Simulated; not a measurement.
# Simulated STM of Pd(110)-(3x1)-Br, longbridge site

Aim: Tersoff-Hamann images and vacuum spectra of Pd(110)-(3x1)-Br, longbridge site.

Method: plane-wave DFT, PBE, built-in PAW, in the first sound run; inputs show where later runs differ.

### Step 1. The starting structure

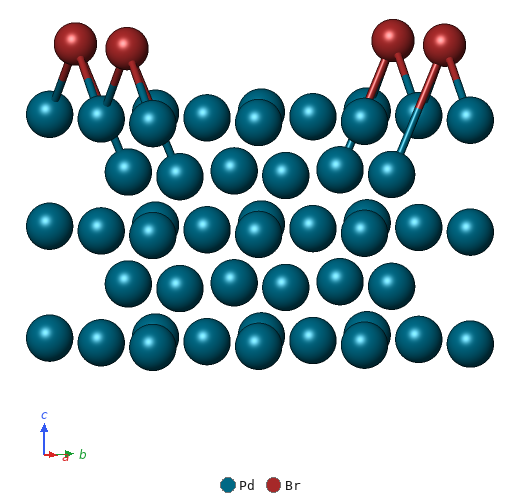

The starting structure, seen from the side, with the c axis up (palladium blue, bromine red). 2×1×1 cells are drawn. Some periodic images of atoms are drawn too.

The cell holds 16 atoms: 15 Pd and 1 Br. Its edges and angles: a = 3.890 Å, b = 8.252 Å, c = 24.288 Å, α = 90.0°, β = 90.0°, γ = 90.0°. Vacuum lies along c.

### Step 2. Relaxing the slab

The structure is relaxed first, because levels and dipoles at a surface follow the positions of the outer atoms.

The input, input.yaml:

```yaml
crystal:
  lattice:
    - [3.89, 0.0, 0.0]
    - [0.0, 8.2519361364, 0.0]
    - [0.0, 0.0, 24.2882991516]
  atoms:
    - { symbol: Pd, position: [0.0, 0.0, 0.3499627515] }
    - { symbol: Pd, position: [0.0, 0.33333333, 0.3499627515] }
    - { symbol: Pd, position: [0.0, 0.66666667, 0.3499627515] }
    - { symbol: Pd, position: [0.5, 0.16666667, 0.4065876588] }
    - { symbol: Pd, position: [0.5, 0.5, 0.4065876588] }
    - { symbol: Pd, position: [0.5, 0.83333333, 0.4065876588] }
    - { symbol: Pd, position: [0.0, 0.0, 0.4632125662] }
    - { symbol: Pd, position: [0.0, 0.33333333, 0.4632125662] }
    - { symbol: Pd, position: [0.0, 0.66666667, 0.4632125662] }
    - { symbol: Pd, position: [0.5, 0.16666667, 0.5198374736] }
    - { symbol: Pd, position: [0.5, 0.5, 0.5198374736] }
    - { symbol: Pd, position: [0.5, 0.83333333, 0.5198374736] }
    - { symbol: Pd, position: [0.0, 0.0, 0.5764623809] }
    - { symbol: Pd, position: [0.0, 0.33333333, 0.5764623809] }
    - { symbol: Pd, position: [0.0, 0.66666667, 0.5764623809] }
    - { symbol: Br, position: [0.5, 0.0, 0.6500372485] }
kpoints:
  mp_grid: { grid: [7, 4, 1] }
hamiltonian:
  xc: pbe
scf:
  occupations: { method: fermi_dirac, width: 0.1 }
  convergence: { dr2_threshold: 1.0e-08 }
efield:
  axis: 3
  dipole_correction: true
  ramp_position: 0.97
  ramp_width: 0.06
relax:
  f_tol: 0.015
  max_steps: 90
  constraints: [{ sites: [0, 1, 2, 3, 4, 5] }]
output:
  write_potential: true
  write_density: true
  volumetric_format: npy
```

Launch:

```
> dft run input.yaml --threads 4 --pin off --max-ram 12288MiB --backend cpu --events-out ev --progress --plain --runs-dir out
```

Numbers of over 12 decimals in the logs are rounded to 6 here.

The log of the run:

```text
Engine: dft, aarch64-unknown-linux-gnu
Pseudopotentials: kind: paw
Pseudopotential: Pd, paw, valence charge 18, recommended cutoff 420 eV (normal), Pd.paw
Pseudopotential: Br, paw, valence charge 7, recommended cutoff 420 eV (normal), Br.paw
Functional definition: PBE
  parameter kappa = 0.804
  parameter beta = 0.066725
  exchange = pbe_x(kappa = kappa, mu = beta*pi^2/3)
  correlation = pbe_c(beta = beta)
Crystal: 16 atoms, lattice volume = 779.655 Å³
Basis set: ecut = 420 eV, 15263 PW (Γ), exchange–correlation on 54×120×360 points (8 copies of the dense FFT grid, shifted against one another)
Bands: 167, of which v1, the nominal top of the filled ones, is band 139 counted from 1 (138 counted from 0)
Symmetry: 4 space group operations
Space group: Pmm2 (ITA 25), of the structure as read, at distance tolerance 9.2e-5 Å
k-points: 12 of 28
Non-local potential: Pd, projectors of the file, l = 0: 2, l = 1: 2, l = 2: 2, l = 3: 1
Non-local potential: Br, projectors of the file, l = 0: 2, l = 1: 2, l = 2: 2
PAW form: soft (Blöchl's): semilocal exchange-correlation on the pseudo side does not see the compensation charge
PAW one-centre angular grid: Pd, 590 points (default); XC on 64 Gauss nodes
PAW one-centre angular grid: Br, 110 points (default); XC on 64 Gauss nodes
Initial density: superposition of atomic densities (neutral atoms: chi_scale 0, normalization atom), corrected by the library's trained network
Initial wavefunctions: pseudopotential atomic-orbital guess
Functional: x = pbe(κ = 0.804, μ = 0.219515), c = pbe(β = 0.066725)
SCF iter   1: F=—  HF=-107371.290706 eV  |F-HF|=—  |Δ(HF+E_count)|=         —  Δρ=6.37e-3  dr2=1.72e0  ethr=1.77e-3  p=-0.118 e·Å  D=-2.74e-2 V/Å  ΔV_dip=0.67 eV  dr2_dipole=1.65e-1  V_vac-E_F(+/−)=5.21/4.54 eV  ⟨swp⟩=7.7  Hψ=8821  notcnv=0  defer=84
efield: sawtooth ramp at fractional position 0.9700 (set: `efield.ramp_position`, or a place that a band, a saddle search or an elastic batch's reference lends), width 0.0600; the density the first Hamiltonian is built on has a dipole p = -0.118 e·Å; the dipole correction subtracts the counter field D = -2.74e-2 V/Å, which shifts the + side's vacuum level by +0.67 eV against the − side's; the planar-averaged density in the ramp window peaks in size at 2.2e-6 e/Å³
preconditioner: auto → LDOS  [metal: Δε(μ)=0.015 eV  Ē_g=6.703 eV  σ=0.100 eV  W_gap=0.04  n_scr=168 (ndim 8)  ℏωp=16.7 eV  f_vac=0.625  D(μ)=31.83/eV (n_scr^D=264)  β→1.0]
SCF iter   2: F=—  HF=-107371.260750 eV  |F-HF|=—  |Δ(HF+E_count)|=   3.00e-2  Δρ=4.54e-3  dr2=2.20e-1  ethr=6.20e-4  p=-0.090 e·Å  D=-2.09e-2 V/Å  ΔV_dip=0.51 eV  dr2_dipole=4.92e-4  V_vac-E_F(+/−)=5.37/4.86 eV  ⟨swp⟩=2.3  Hψ=2448  notcnv=0  defer=155
SCF iter   3: F=—  HF=-107371.246069 eV  |F-HF|=—  |Δ(HF+E_count)|=   1.47e-2  Δρ=1.72e-3  dr2=1.25e-1  ethr=7.93e-5  p=-0.105 e·Å  D=-2.44e-2 V/Å  ΔV_dip=0.59 eV  dr2_dipole=2.11e-3  V_vac-E_F(+/−)=5.37/4.78 eV  ⟨swp⟩=2.4  Hψ=2983  notcnv=0  defer=155
SCF iter   4: F=—  HF=-107371.238724 eV  |F-HF|=—  |Δ(HF+E_count)|=   7.35e-3  Δρ=1.12e-3  dr2=1.65e-2  ethr=4.53e-5  p=-0.101 e·Å  D=-2.35e-2 V/Å  ΔV_dip=0.57 eV  dr2_dipole=2.31e-4  V_vac-E_F(+/−)=5.40/4.83 eV  ⟨swp⟩=2.3  Hψ=2550  notcnv=0  defer=155
SCF iter   5: F=—  HF=-107371.238589 eV  |F-HF|=—  |Δ(HF+E_count)|=   1.35e-4  Δρ=4.21e-4  dr2=4.50e-3  ethr=5.94e-6  p=-0.102 e·Å  D=-2.37e-2 V/Å  ΔV_dip=0.57 eV  dr2_dipole=3.36e-4  V_vac-E_F(+/−)=5.41/4.83 eV  ⟨swp⟩=2.8  Hψ=2650  notcnv=0  defer=155
SCF iter   6: F=—  HF=-107371.238582 eV  |F-HF|=—  |Δ(HF+E_count)|=   6.67e-6  Δρ=1.66e-4  dr2=3.82e-4  ethr=1.62e-6  p=-0.103 e·Å  D=-2.38e-2 V/Å  ΔV_dip=0.58 eV  dr2_dipole=6.87e-6  V_vac-E_F(+/−)=5.41/4.83 eV  ⟨swp⟩=2.0  Hψ=2573  notcnv=0  defer=155
SCF iter   7: F=—  HF=-107371.238598 eV  |F-HF|=—  |Δ(HF+E_count)|=   1.62e-5  Δρ=7.35e-5  dr2=8.81e-5  ethr=1.38e-7  p=-0.102 e·Å  D=-2.38e-2 V/Å  ΔV_dip=0.58 eV  dr2_dipole=1.86e-6  V_vac-E_F(+/−)=5.41/4.83 eV  ⟨swp⟩=1.9  Hψ=2615  notcnv=0  defer=155
SCF iter   8: F=—  HF=-107371.238724 eV  |F-HF|=—  |Δ(HF+E_count)|=   1.26e-4  Δρ=3.28e-5  dr2=1.60e-5  ethr=3.18e-8  p=-0.102 e·Å  D=-2.38e-2 V/Å  ΔV_dip=0.58 eV  dr2_dipole=1.02e-7  V_vac-E_F(+/−)=5.41/4.83 eV  ⟨swp⟩=1.3  Hψ=2001  notcnv=0  defer=155
SCF iter   9: F=—  HF=-107371.238537 eV  |F-HF|=—  |Δ(HF+E_count)|=   1.87e-4  Δρ=1.29e-5  dr2=2.96e-6  ethr=5.77e-9  p=-0.102 e·Å  D=-2.37e-2 V/Å  ΔV_dip=0.58 eV  dr2_dipole=1.06e-7  V_vac-E_F(+/−)=5.41/4.83 eV  ⟨swp⟩=2.0  Hψ=2205  notcnv=0  defer=154
SCF iter  10: F=—  HF=-107371.238538 eV  |F-HF|=—  |Δ(HF+E_count)|=   1.11e-6  Δρ=5.29e-6  dr2=4.42e-7  ethr=1.07e-9  p=-0.102 e·Å  D=-2.37e-2 V/Å  ΔV_dip=0.58 eV  dr2_dipole=1.31e-10  V_vac-E_F(+/−)=5.41/4.83 eV  ⟨swp⟩=2.0  Hψ=2539  notcnv=0  defer=154
SCF iter  11: F=—  HF=-107371.238539 eV  |F-HF|=—  |Δ(HF+E_count)|=   6.13e-7  Δρ=1.94e-6  dr2=5.77e-8  ethr=1.60e-10  p=-0.102 e·Å  D=-2.37e-2 V/Å  ΔV_dip=0.58 eV  dr2_dipole=9.10e-10  V_vac-E_F(+/−)=5.41/4.83 eV  ⟨swp⟩=2.1  Hψ=2600  notcnv=0  defer=154
SCF iter  12: F=—  HF=-107371.238539 eV  |F-HF|=—  |Δ(HF+E_count)|=   4.36e-8  Δρ=7.65e-7  dr2=1.15e-8  ethr=2.08e-11  p=-0.102 e·Å  D=-2.37e-2 V/Å  ΔV_dip=0.58 eV  dr2_dipole=4.46e-10  V_vac-E_F(+/−)=5.41/4.83 eV  ⟨swp⟩=2.8  Hψ=2883  notcnv=0  defer=154
SCF iter  13: F=-107371.238539 eV  HF=-107371.238539 eV  |F-HF|=1.77e-8  |Δ(HF+E_count)|=   5.60e-9  Δρ=4.03e-7  dr2=2.57e-9  ethr=3.61e-12  p=-0.102 e·Å  D=-2.37e-2 V/Å  ΔV_dip=0.58 eV  dr2_dipole=9.41e-11  V_vac-E_F(+/−)=5.41/4.83 eV  ⟨swp⟩=8.8  Hψ=11763  notcnv=0
SCF 1 converged in 13 iterations: F = -107371.238539 eV  dr2 = 2.57e-9
  greatest PAW one-centre occupation: 0.999 electrons in one spin orbital (limit 2), on the Pd atom at site 14 (counted from 0), in its partial waves of l = 0
relax step   1: F+E_penalty+E_count = -107371.23853878 eV  Δ(F+E_penalty+E_count) = +0.000e0 eV  max|allowed force component| = 9.079e-1 eV/Å  Δτ_max = 0.0000 Å  (13 SCF iters, accepted)
Initial density: handed on by an earlier stage of this run
Initial wavefunctions: those handed on with the density
iter 1 solved again at ethr=5.95e-4 eV; its pass at ethr=3.10e-3 eV (dr2=1.65e0 eV) is discarded
SCF iter   1: F=—  HF=-107371.539124 eV  |F-HF|=—  |Δ(HF+E_count)|=         —  Δρ=1.13e-2  dr2=1.63e0  ethr=5.95e-4  p=-0.102 e·Å  D=-2.37e-2 V/Å  ΔV_dip=0.58 eV  dr2_dipole=3.41e-1  V_vac-E_F(+/−)=5.41/4.83 eV  ⟨swp⟩=1.2  Hψ=7916  notcnv=0  defer=146
[...]
SCF iter  11: F=-107371.397875 eV  HF=-107371.397875 eV  |F-HF|=2.80e-8  |Δ(HF+E_count)|=   8.32e-8  Δρ=4.09e-7  dr2=2.39e-9  ethr=3.61e-12  p=-0.074 e·Å  D=-1.72e-2 V/Å  ΔV_dip=0.42 eV  dr2_dipole=6.76e-11  V_vac-E_F(+/−)=5.26/4.84 eV  ⟨swp⟩=9.0  Hψ=12241  notcnv=0
SCF 3 converged in 11 iterations: F = -107371.397875 eV  dr2 = 2.39e-9
relax step   3: F+E_penalty+E_count = -107371.39787480 eV  Δ(F+E_penalty+E_count) = -7.243e-3 eV  max|allowed force component| = 2.644e-2 eV/Å  Δτ_max = 0.0280 Å  (11 SCF iters, accepted)
[...]
relax step   4: F+E_penalty+E_count = -107371.39808763 eV  Δ(F+E_penalty+E_count) = -2.128e-4 eV  max|allowed force component| = 2.924e-2 eV/Å  Δτ_max = 0.0111 Å  (10 SCF iters, accepted)
SCF iter   1: F=—  HF=-107371.398385 eV  |F-HF|=—  |Δ(HF+E_count)|=         —  Δρ=2.01e-4  dr2=2.78e-4  ethr=1.09e-6  p=-0.075 e·Å  D=-1.75e-2 V/Å  ΔV_dip=0.42 eV  dr2_dipole=8.67e-7  V_vac-E_F(+/−)=5.26/4.84 eV  ⟨swp⟩=3.0  Hψ=3602  notcnv=0  defer=155
efield: sawtooth ramp at fractional position 0.9700 (set: `efield.ramp_position`, or a place that a band, a saddle search or an elastic batch's reference lends), width 0.0600; the density the first Hamiltonian is built on has a dipole p = -0.075 e·Å; the dipole correction subtracts the counter field D = -1.75e-2 V/Å, which shifts the + side's vacuum level by +0.42 eV against the − side's; the planar-averaged density in the ramp window peaks in size at 2.3e-6 e/Å³
preconditioner: auto → LDOS  [metal: Δε(μ)=0.008 eV  Ē_g=6.743 eV  σ=0.100 eV  W_gap=0.02  n_scr=168 (ndim 8)  ℏωp=16.7 eV  f_vac=0.622  D(μ)=32.17/eV (n_scr^D=264)  β→1.0]
SCF iter   2: F=—  HF=-107371.398345 eV  |F-HF|=—  |Δ(HF+E_count)|=   3.96e-5  Δρ=1.22e-4  dr2=1.82e-4  ethr=1.00e-7  p=-0.075 e·Å  D=-1.74e-2 V/Å  ΔV_dip=0.42 eV  dr2_dipole=2.19e-7  V_vac-E_F(+/−)=5.26/4.84 eV  ⟨swp⟩=2.9  Hψ=4385  notcnv=0  defer=155
SCF iter   3: F=—  HF=-107371.398306 eV  |F-HF|=—  |Δ(HF+E_count)|=   3.95e-5  Δρ=3.30e-5  dr2=2.37e-5  ethr=6.58e-8  p=-0.075 e·Å  D=-1.74e-2 V/Å  ΔV_dip=0.42 eV  dr2_dipole=5.83e-8  V_vac-E_F(+/−)=5.26/4.84 eV  ⟨swp⟩=2.8  Hψ=3386  notcnv=0  defer=155
SCF iter   4: F=—  HF=-107371.398438 eV  |F-HF|=—  |Δ(HF+E_count)|=   1.32e-4  Δρ=1.61e-5  dr2=3.75e-6  ethr=8.54e-9  p=-0.075 e·Å  D=-1.74e-2 V/Å  ΔV_dip=0.42 eV  dr2_dipole=6.51e-9  V_vac-E_F(+/−)=5.26/4.84 eV  ⟨swp⟩=2.8  Hψ=2896  notcnv=0  defer=155
SCF iter   5: F=—  HF=-107371.398224 eV  |F-HF|=—  |Δ(HF+E_count)|=   2.14e-4  Δρ=6.94e-6  dr2=1.30e-6  ethr=1.35e-9  p=-0.075 e·Å  D=-1.74e-2 V/Å  ΔV_dip=0.42 eV  dr2_dipole=3.47e-14  V_vac-E_F(+/−)=5.26/4.84 eV  ⟨swp⟩=2.2  Hψ=2760  notcnv=0  defer=155
SCF iter   6: F=—  HF=-107371.398224 eV  |F-HF|=—  |Δ(HF+E_count)|=   5.05e-7  Δρ=3.08e-6  dr2=1.47e-7  ethr=4.71e-10  p=-0.075 e·Å  D=-1.74e-2 V/Å  ΔV_dip=0.42 eV  dr2_dipole=2.21e-10  V_vac-E_F(+/−)=5.26/4.84 eV  ⟨swp⟩=1.2  Hψ=1973  notcnv=0  defer=155
SCF iter   7: F=—  HF=-107371.398224 eV  |F-HF|=—  |Δ(HF+E_count)|=   8.34e-8  Δρ=1.33e-6  dr2=2.78e-8  ethr=5.32e-11  p=-0.075 e·Å  D=-1.74e-2 V/Å  ΔV_dip=0.42 eV  dr2_dipole=7.22e-10  V_vac-E_F(+/−)=5.26/4.84 eV  ⟨swp⟩=2.4  Hψ=2709  notcnv=0  defer=155
SCF iter   8: F=-107371.398224 eV  HF=-107371.398224 eV  |F-HF|=1.22e-8  |Δ(HF+E_count)|=   3.96e-8  Δρ=5.76e-7  dr2=5.83e-9  ethr=3.61e-12  p=-0.075 e·Å  D=-1.74e-2 V/Å  ΔV_dip=0.42 eV  dr2_dipole=1.12e-10  V_vac-E_F(+/−)=5.26/4.84 eV  ⟨swp⟩=9.0  Hψ=11910  notcnv=0
SCF 5 converged in 8 iterations: F = -107371.398224 eV  dr2 = 5.83e-9
relax step   5: F+E_penalty+E_count = -107371.39822428 eV  Δ(F+E_penalty+E_count) = -1.366e-4 eV  max|allowed force component| = 1.408e-3 eV/Å  Δτ_max = 0.0043 Å  (8 SCF iters, accepted)
NSCF: frozen V_eff on 12 k-points
the search or the solves at the SCF's close seem to have found levels that the self-consistency loop had missed (the run counts 1). By its estimate they hold under 1e-12 electrons; where the run keeps them, the occupations were computed again with them
SCF converged after 8 iterations
Free energy (F): -107371.398224 eV
Harris-Foulkes:  -107371.398224 eV  (|F-HF|=1.22e-8)
Internal energy: -107370.373501 eV  (E = F + TS)
E sigma→0 (E₀):  -107370.885863 eV
Entropy (-TS):   -1.024723 eV (-64.045 meV/atom)
Fermi energy:    2.344985 eV
Dipole field:    D = -0.017370 V/Å  (p = -0.074840 e·Å, saw-weighted, corrected)
Work function:   Φ+ = 5.2587 eV   Φ− = 4.8368 eV
Levels:          The Fermi level and band energies are counted from a zero that moves with the ramp; work functions are not
--- Per-component energies (eV) ---
  E_band       = -6709.225782
  E_kinetic    = 7830.685783
  E_local      = -456511.873667  (includes V_loc(G=0)·N_el)
  E_nonlocal   = 3336.120834
  E_hartree    = 223430.516918
  E_xc         = -2782.058014
  E_vxc        = -3260.326355  (∫ρ·V_xc dr)
  E_paw        = -58505.750019  (= ΣΔE_a)
  E_vpaw       = -4961.396837  (= ΣTr[D̂ρ^β])
  E_aug_tail   = 0.003300  (compensation charges beyond the density's cutoff)
  E_efield     = 0.000650  (sawtooth field / dipole correction)
  E_vefield    = -3.486978  (∫n·V_field dr)
  E_ewald      = 175831.980715
  E_smearing   = -1.024723  (= −TS)
  E_closure    = 0.000000  (closes the sum)
  Σ components = -107371.398224   (vs F -107371.398224, Δ=0.00e0)
--- Forces (eV/Å), atoms counted from 1 ---
  atom   1  Pd     0.00000000     0.00000000     0.22025136
  atom   2  Pd     0.00000000    -0.01463528     0.26344892
  atom   3  Pd     0.00000000     0.01463528     0.26344892
  atom   4  Pd     0.00000000    -0.05822095    -0.20504298
  atom   5  Pd     0.00000000     0.00000000    -0.33820366
  atom   6  Pd     0.00000000     0.05822095    -0.20504298
  atom   7  Pd     0.00000000     0.00000000    -0.00027867
  atom   8  Pd     0.00000000     0.00035191     0.00140777
  atom   9  Pd     0.00000000    -0.00035191     0.00140777
  atom  10  Pd     0.00000000     0.00020058    -0.00024093
  atom  11  Pd     0.00000000     0.00000000     0.00021226
  atom  12  Pd     0.00000000    -0.00020058    -0.00024093
  atom  13  Pd     0.00000000     0.00000000    -0.00029361
  atom  14  Pd     0.00000000    -0.00018393    -0.00073467
  atom  15  Pd     0.00000000     0.00018393    -0.00073467
  atom  16  Br     0.00000000     0.00000000     0.00063925
  max |Σ_I F_I| component: 3.18e-6 eV/Å
--- Band table (eV; the first three rows and the last of 12) ---
  k-point 0: bands = [... 135 lower, 2.1589, 2.2220, 2.2514, 2.3799, 2.3861, 2.4095, 2.4917, 2.5129, ... 24 higher]
  k-point 1: bands = [... 135 lower, 2.1878, 2.2600, 2.3428, 2.3789, 2.4085, 2.5443, 2.5759, 2.7302, ... 24 higher]
  k-point 2: bands = [... 135 lower, 2.1756, 2.2184, 2.3694, 2.4643, 2.5024, 2.5787, 2.5862, 2.7370, ... 24 higher]
  k-point 11: bands = [... 135 lower, 2.2845, 2.2957, 2.3710, 2.4186, 2.4349, 2.5550, 3.3625, 3.3884, ... 24 higher]
--- Relaxed structure (5 steps of the walk, 5 accepted, 0 SCFs on fresh bases) ---
  F+E_penalty+E_count = -107371.39822428 eV   max|allowed force component| = 1.408e-3 eV/Å
  atoms:
    - { symbol: Pd, position: [0.0, 0.0, 0.3499627515] }
    - { symbol: Pd, position: [0.0, 0.33333333, 0.3499627515] }
    - { symbol: Pd, position: [0.0, 0.66666667, 0.3499627515] }
    - { symbol: Pd, position: [0.5, 0.16666667, 0.4065876588] }
    - { symbol: Pd, position: [0.5, 0.5, 0.4065876588] }
    - { symbol: Pd, position: [0.5, 0.83333333, 0.4065876588] }
    - { symbol: Pd, position: [0.0, 0.0, 0.465983] }
    - { symbol: Pd, position: [0, 0.333082, 0.464690] }
    - { symbol: Pd, position: [0.0, 0.666918, 0.464690] }
    - { symbol: Pd, position: [0.5, 0.165155, 0.525008] }
    - { symbol: Pd, position: [0.5, 0.5, 0.524136] }
    - { symbol: Pd, position: [0.5, 0.834845, 0.525008] }
    - { symbol: Pd, position: [0.0, 0.0, 0.585900] }
    - { symbol: Pd, position: [0.0, 0.335021, 0.578061] }
    - { symbol: Pd, position: [0.0, 0.664979, 0.578061] }
    - { symbol: Br, position: [0.5, 0.0, 0.652898] }
```

Elapsed: 3.8 min, on 4 threads of Arm Neoverse V2, shared host; peak memory 2.9 GiB; 14 min of CPU time.

This run has no spin polarisation although its electron count is odd.

Relaxation path:

```
step  energy less that of the first step (eV)  largest force component (eV/Å)
   1                                   0.0000                          0.9079
   2                                  -0.1521                          0.1973
   3                                  -0.1593                          0.0264
   4                                  -0.1595                          0.0292
   5                                  -0.1597                          0.0014
```

Forces are held to the 4 operations that the run works with; a distortion that breaks them can't arise in this run.

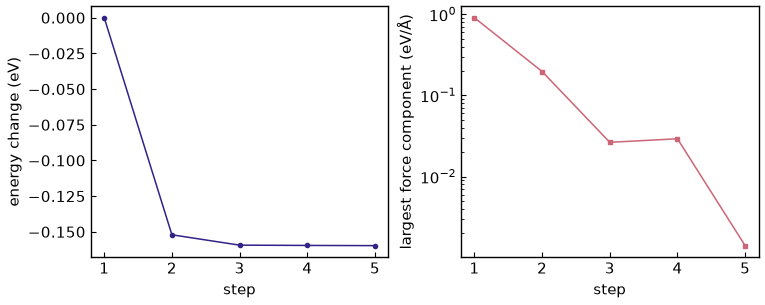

Energy and largest force along the relaxation.

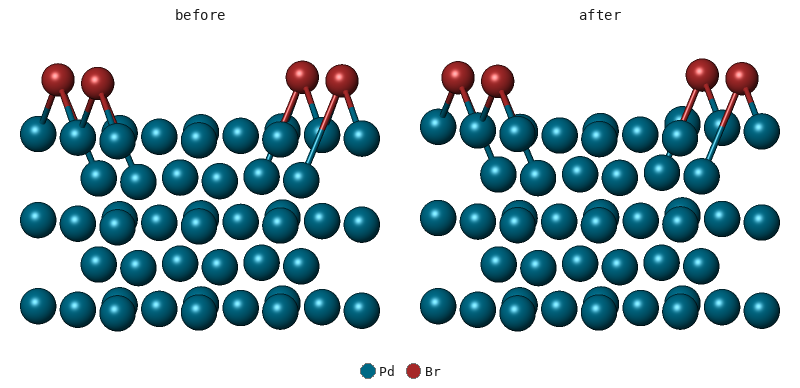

Before and after, at one scale.

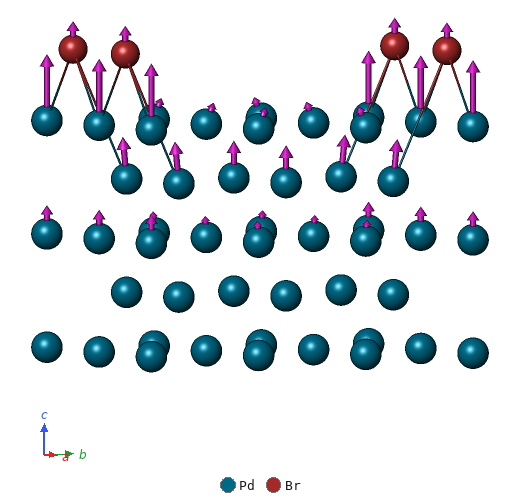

Displacements in the relaxation, exaggerated; the longest in the cell stands for 0.23 Å. 2×1×1 cells are drawn. Some periodic images of atoms are drawn too.

The atoms that moved most (Å):

```
atom     dx      dy     dz  length
Pd13  0.000   0.000  0.229   0.229
Pd10  0.000  -0.012  0.126   0.126
Pd12  0.000   0.012  0.126   0.126
Pd11  0.000   0.000  0.104   0.104
Br16  0.000   0.000  0.069   0.069
 Pd7  0.000   0.000  0.067   0.067
Pd15  0.000  -0.014  0.039   0.041
Pd14  0.000   0.014  0.039   0.041
```

Numbers from this step:

- energy at zero smearing: -107370.8859 eV
- work function, upper face: 5.259 eV
- work function, lower face: 4.837 eV
- dipole along the normal: -0.07484 e·Å
- step between the vacuum levels: 0.4219 eV

The relaxation took 5 steps and lowered the energy by 0.16 eV; the largest force on the free atoms ends at 0.0014 eV/Å.

The work function of the upper face is 5.26 eV.

(Part 1 of 3 ends here.)

[Logs are printed without paths, hosts, clocks, repeated set-up lines and the standing remarks that a program may print on its own settings, such as how far it seeks lower states.]

[Hosts, paths, dates, database ids (printed as entryN), source tags and the programs' standing remarks are cut or masked in the printed files.]
